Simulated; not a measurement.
# How strongly the parts of twisted Janus MoSSe bilayer, 38.21° (42 atoms) bind

Aim: the interaction energy between the two parts of twisted Janus MoSSe bilayer, 38.21° (42 atoms) and its distance dependence.

Main program and level: unnamed code; Kohn-Sham DFT, RPBE+D3(BJ), PAW (set soft_2), plane waves.

### 1. The starting structure

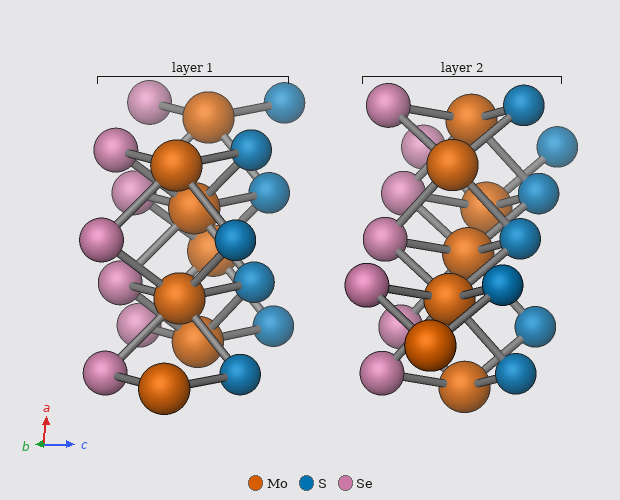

The starting structure, seen from the side, with the c axis across the page (molybdenum orange, sulfur blue, selenium pink).

The cell holds 42 atoms: 14 Mo, 14 S and 14 Se. Its edges and angles: a = 8.519 Å, b = 8.519 Å, c = 23.690 Å, α = 90.0°, β = 90.0°, γ = 120.0°. It derives from MoSeS (Janus MoSSe). Janus MoSSe (a = 3.22 Å) under Janus MoSSe (a = 3.22 Å), bilayer, commensurate cell of 7 unit cells a layer, twist 38.21 deg; facing planes 3.23 Å apart; 14 Å of vacuum; layers as built, displaced by a Gaussian of 0.01 Å. Regions: layer 1, 21 atoms (7 Mo, 7 S and 7 Se); layer 2, 21 atoms (7 Mo, 7 S and 7 Se). Vacuum lies along c.

### 2. Single point at the start

The forces at the start show how far the geometry lies from a minimum of this functional.

File input.yaml:

```yaml
crystal:
  lattice:
    - [8.5193, 0.0, 0.0]
    - [-4.25965, 7.37793, 0.0]
    - [0.0, 0.0, 23.69]
  atoms:
    - { symbol: Mo, position: [0.18883, 0.23757, 0.36694] }
    - { symbol: S, position: [0.23622, 0.0458, 0.43194] }
    - { symbol: Se, position: [0.2383, 0.04949, 0.29615] }
    - { symbol: Mo, position: [0.33419, 0.66796, 0.36736] }
    - { symbol: S, position: [0.38318, 0.47858, 0.43138] }
    - { symbol: Se, position: [0.38026, 0.47647, 0.29591] }
    - { symbol: Mo, position: [0.4772, 0.09571, 0.36736] }
    - { symbol: S, position: [0.52383, 0.90711, 0.43156] }
    - { symbol: Se, position: [0.52386, 0.90512, 0.2959] }
    - { symbol: Mo, position: [0.6196, 0.52406, 0.36705] }
    - { symbol: S, position: [0.66609, 0.33308, 0.43154] }
    - { symbol: Se, position: [0.66519, 0.3355, 0.29479] }
    - { symbol: Mo, position: [0.76237, 0.95294, 0.36788] }
    - { symbol: S, position: [0.8092, 0.75932, 0.43212] }
    - { symbol: Se, position: [0.80826, 0.76239, 0.29532] }
    - { symbol: Mo, position: [0.90699, 0.38228, 0.36641] }
    - { symbol: S, position: [0.95075, 0.18819, 0.43185] }
    - { symbol: Se, position: [0.9514, 0.19146, 0.29547] }
    - { symbol: Mo, position: [0.048, 0.81103, 0.36696] }
    - { symbol: S, position: [0.09094, 0.61624, 0.43234] }
    - { symbol: Se, position: [0.09492, 0.61876, 0.29577] }
    - { symbol: Mo, position: [0.61615, 0.09421, 0.63999] }
    - { symbol: S, position: [0.66551, 0.3337, 0.70423] }
    - { symbol: Se, position: [0.66571, 0.33139, 0.56735] }
    - { symbol: Mo, position: [0.47562, 0.37955, 0.64042] }
    - { symbol: S, position: [0.52566, 0.62028, 0.70449] }
    - { symbol: Se, position: [0.52327, 0.61849, 0.56785] }
    - { symbol: Mo, position: [0.19, 0.95234, 0.64003] }
    - { symbol: S, position: [0.23837, 0.19233, 0.7048] }
    - { symbol: Se, position: [0.23723, 0.18898, 0.56841] }
    - { symbol: Mo, position: [0.33386, 0.66627, 0.64036] }
    - { symbol: S, position: [0.38222, 0.90612, 0.70565] }
    - { symbol: Se, position: [0.3812, 0.90653, 0.56836] }
    - { symbol: Mo, position: [0.04698, 0.23853, 0.64063] }
    - { symbol: S, position: [0.09293, 0.47476, 0.70378] }
    - { symbol: Se, position: [0.09392, 0.47484, 0.56837] }
    - { symbol: Mo, position: [0.76362, 0.81192, 0.63981] }
    - { symbol: S, position: [0.80985, 0.04862, 0.7043] }
    - { symbol: Se, position: [0.8086, 0.04613, 0.5687] }
    - { symbol: Mo, position: [0.90326, 0.52535, 0.64017] }
    - { symbol: S, position: [0.95352, 0.76474, 0.70452] }
    - { symbol: Se, position: [0.95267, 0.76207, 0.56727] }
kpoints:
  mp_grid: { grid: [3, 3, 1] }
hamiltonian:
  xc: rpbe
  dispersion: d3bj
scf:
  occupations: { method: gaussian, width: 0.025 }
output:
  forces: true
```

Command:

```console
> dft run input.yaml --threads 8 --pin off --max-ram 15872MiB --backend cpu --events-out ev --progress --plain --runs-dir out
```

Numbers of over 12 decimals in the logs are rounded to 6 here.

The program printed:

```text
[...]
Pseudopotentials: kind: paw
Pseudopotential: Mo, paw, valence charge 14, recommended cutoff 420 eV (normal), Mo.paw
Pseudopotential: S, paw, valence charge 6, recommended cutoff 420 eV (normal), S.paw
Pseudopotential: Se, paw, valence charge 16, recommended cutoff 420 eV (normal), Se.paw
[... 5 lines on functional and potentials left out ...]
Crystal: 42 atoms, lattice volume = 1489.030 Å³
Basis set: ecut = 420 eV, 29173 PW (Γ), exchange–correlation on 120×120×320 points (8 copies of the dense FFT grid, shifted against one another)
Bands: 294, of which v1, the nominal top of the filled ones, is band 252 counted from 1 (251 counted from 0)
Symmetry: 1 space group operations
Space group: P1 (ITA 1), of the structure as read, at distance tolerance 1.1e-4 Å
k-points: 5 of 9 (time reversal used)
[... 10 lines on functional and potentials left out ...]
Initial density: superposition of atomic densities (neutral atoms: chi_scale 0, normalization atom), corrected by the library's trained network
Initial wavefunctions: pseudopotential atomic-orbital guess
[...]
SCF iter   1: F=—  HF=-158926.691266 eV  |F-HF|=—  |Δ(HF+E_count)|=         —  Δρ=4.43e-3  dr2=8.55e-1  ethr=1.77e-3  ⟨swp⟩=7.4  Hψ=5847  notcnv=0  defer=16
preconditioner: auto → Resta (q_TF=auto, 2.278 Å⁻¹)  ε∞=5.1  [insulator: Δε(μ)=1.232 eV  Ē_g=7.564 eV  σ=0.025 eV  W_gap=1.00  n_scr=286 (ndim 8)  ℏωp=15.3 eV  f_vac=0.460  D(μ)=0.00/eV (n_scr^D=0)  ε∞_Penn≈5.1  vacuum switching on, ρ_ref=4.1e-3 e/Å³]
SCF iter   2: F=—  HF=-158926.725919 eV  |F-HF|=—  |Δ(HF+E_count)|=   3.47e-2  Δρ=2.69e-3  dr2=1.97e-1  ethr=1.70e-4  ⟨swp⟩=3.0  Hψ=2113  notcnv=0  defer=184
SCF iter   3: F=—  HF=-158926.732234 eV  |F-HF|=—  |Δ(HF+E_count)|=   6.32e-3  Δρ=1.57e-3  dr2=4.51e-2  ethr=3.91e-5  ⟨swp⟩=2.4  Hψ=1786  notcnv=0  defer=174
automatic band count: iteration 3 solves 292 bands in place of 294: the levels show a gap, and the empty bands left out lie too high to hold charge; the band table lists the bands solved (type scf.n_extra_bands for more)
SCF iter   4: F=—  HF=-158926.745244 eV  |F-HF|=—  |Δ(HF+E_count)|=   1.30e-2  Δρ=7.88e-4  dr2=2.20e-2  ethr=8.95e-6  ⟨swp⟩=3.4  Hψ=2231  notcnv=0  defer=171
SCF iter   5: F=—  HF=-158926.744679 eV  |F-HF|=—  |Δ(HF+E_count)|=   5.65e-4  Δρ=2.92e-4  dr2=3.55e-3  ethr=4.37e-6  ⟨swp⟩=2.2  Hψ=1805  notcnv=0  defer=171
[...]
SCF iter  13: F=—  HF=-158926.743526 eV  |F-HF|=—  |Δ(HF+E_count)|=   2.01e-7  Δρ=1.48e-6  dr2=1.06e-7  ethr=1.98e-11  ⟨swp⟩=4.2  Hψ=4606  notcnv=0
SCF iter  14: F=-158926.743526 eV  HF=-158926.743526 eV  |F-HF|=8.67e-9  |Δ(HF+E_count)|=   2.65e-8  Δρ=7.77e-7  dr2=2.55e-8  ethr=1.98e-11  ⟨swp⟩=4.0  Hψ=3635  notcnv=0
SCF 1 converged in 14 iterations: F = -158926.743526 eV  dr2 = 2.55e-8
[...]
SCF converged after 14 iterations
Free energy (F): -158926.743526 eV
Harris-Foulkes:  -158926.743526 eV  (|F-HF|=8.67e-9)
Internal energy: -158926.743526 eV  (E = F + TS)
E sigma→0 (E₀):  -158926.743526 eV
Fermi energy:    4.359659 eV
--- Per-component energies (eV) ---
[...]
Σ components = -158926.743526   (vs F -158926.743526, Δ=0.00e0)
--- Forces (eV/Å), atoms counted from 1 ---
  atom   1  Mo     0.14761524     0.16544314     0.35838205
  atom   2  S      0.07700621     0.15640983    -0.51433082
  atom   3  Se     0.10068486    -0.06729662     0.42383258
  atom   4  Mo    -0.29088654    -0.06980287     0.14633263
[...]
atom  42  Se     0.00623082     0.07761056     0.79791419
  max |Σ_I F_I| component: 7.84e-5 eV/Å
```

Wall time 99 s (8 threads of Arm Neoverse N1, shared host); peak memory 8.4 GiB; 13 min of CPU time.

The r.m.s. force at the start is 0.35 eV/Å.

### 3. Relaxation

With the cell held, the atoms are moved downhill towards a nearby minimum.

File input.yaml:

```yaml
crystal:
  lattice:
    - [8.5193, 0.0, 0.0]
    - [-4.25965, 7.37793, 0.0]
    - [0.0, 0.0, 23.69]
  atoms:
    [... the 42 atom lines of step 2 ...]
kpoints:
  mp_grid: { grid: [3, 3, 1] }
hamiltonian:
  xc: rpbe
  dispersion: d3bj
scf:
  occupations: { method: gaussian, width: 0.025 }
output:
  forces: true
relax:
  f_tol: 0.05
  max_steps: 120
```

The program printed:

```text
[...]
Crystal: 42 atoms, lattice volume = 1489.030 Å³
Basis set: ecut = 420 eV, 29173 PW (Γ), exchange–correlation on 120×120×320 points (8 copies of the dense FFT grid, shifted against one another)
Bands: 303, of which v1, the nominal top of the filled ones, is band 252 counted from 1 (251 counted from 0)
Symmetry: 1 space group operations
[...]
k-points: 5 of 9 (time reversal used)
[...]
SCF iter   1: F=—  HF=-158926.701754 eV  |F-HF|=—  |Δ(HF+E_count)|=         —  Δρ=4.43e-3  dr2=8.56e-1  ethr=1.77e-3  ⟨swp⟩=7.4  Hψ=6036  notcnv=0  defer=50
[...]
SCF iter   8: F=—  HF=-158926.743496 eV  |F-HF|=—  |Δ(HF+E_count)|=   1.02e-4  Δρ=3.31e-5  dr2=2.22e-5  ethr=2.51e-8  ⟨swp⟩=2.0  Hψ=2016  notcnv=0  defer=220
SCF iter   9: F=-158926.743515 eV  HF=-158926.743519 eV  |F-HF|=4.21e-6  |Δ(HF+E_count)|=   2.29e-5  Δρ=1.87e-5  dr2=1.31e-5  ethr=4.41e-9  ⟨swp⟩=4.0  Hψ=4255  notcnv=0
SCF 1 converged in 9 iterations: F = -158926.743515 eV  dr2 = 1.31e-5
[...]
relax step   1: F+E_penalty+E_count = -158926.74351486 eV  Δ(F+E_penalty+E_count) = +0.000e0 eV  max|allowed force component| = 1.069e0 eV/Å  Δτ_max = 0.0000 Å  (9 SCF iters, dr2 threshold 6.25e-5 eV, accepted)
[...]
relax step   2: F+E_penalty+E_count = -158927.08373528 eV  Δ(F+E_penalty+E_count) = -3.402e-1 eV  max|allowed force component| = 1.281e0 eV/Å  Δτ_max = 0.1951 Å  (9 SCF iters, dr2 threshold 7.14e-5 eV, accepted)
[...]
relax step   3: F+E_penalty+E_count = -158927.58174901 eV  Δ(F+E_penalty+E_count) = -4.980e-1 eV  max|allowed force component| = 5.135e-1 eV/Å  Δτ_max = 0.1923 Å  (9 SCF iters, dr2 threshold 1.00e-4 eV, accepted)
relax step   4: F+E_penalty+E_count = -158927.62358959 eV  Δ(F+E_penalty+E_count) = -4.184e-2 eV  max|allowed force component| = 1.455e-1 eV/Å  Δτ_max = 0.0592 Å  (7 SCF iters, dr2 threshold 4.24e-5 eV, accepted)
[...]
relax step   5: F+E_penalty+E_count = -158927.62954624 eV  Δ(F+E_penalty+E_count) = -5.957e-3 eV  max|allowed force component| = 1.038e-2 eV/Å  Δτ_max = 0.0147 Å  (10 SCF iters, accepted)
SCF converged after 10 iterations
Free energy (F): -158927.629546 eV
[...]
Internal energy: -158927.629546 eV  (E = F + TS)
E sigma→0 (E₀):  -158927.629546 eV
Fermi energy:    4.541262 eV
[...]
Σ components = -158927.629546   (vs F -158927.629546, Δ=0.00e0)
--- Forces (eV/Å), atoms counted from 1 ---
  atom   1  Mo     0.00223444    -0.00177211     0.00148803
  atom   2  S      0.00172550     0.00063713     0.00022781
  atom   3  Se    -0.00040305     0.00019699     0.00031741
  atom   4  Mo     0.00015253    -0.00003936     0.00113036
[...]
atom  42  Se     0.00007486     0.00045154    -0.00368475
  max |Σ_I F_I| component: 4.27e-6 eV/Å
--- Relaxed structure (5 steps of the walk, 5 accepted, 0 SCFs on fresh bases) ---
  F+E_penalty+E_count = -158927.62954624 eV   max|allowed force component| = 1.038e-2 eV/Å
  atoms:
    - { symbol: Mo, position: [0.190596, 0.236580, 0.378610] }
    - { symbol: S, position: [0.236407, 0.043490, 0.442110] }
    - { symbol: Se, position: [0.237469, 0.046133, 0.308410] }
    - { symbol: Mo, position: [0.332900, 0.666926, 0.379967] }
[...]
- { symbol: Se, position: [0.956235, 0.763002, 0.558064] }
```

Run time: 5.8 min. Hardware: 8 threads; peak memory 8.7 GiB; 46 min of CPU time.

The relaxation converged after 5 steps, 0.886 eV below its start, with a largest force component of 0.010 eV/Å.

(Continued in part 2 of 3.)

[Logs are printed without paths, hosts, clocks, repeated set-up lines and the standing remarks that a program may print on its own settings, such as how far it seeks lower states.]

[Hosts, paths, dates, database ids (printed as entryN), source tags and the programs' standing remarks are cut or masked in the printed files.]
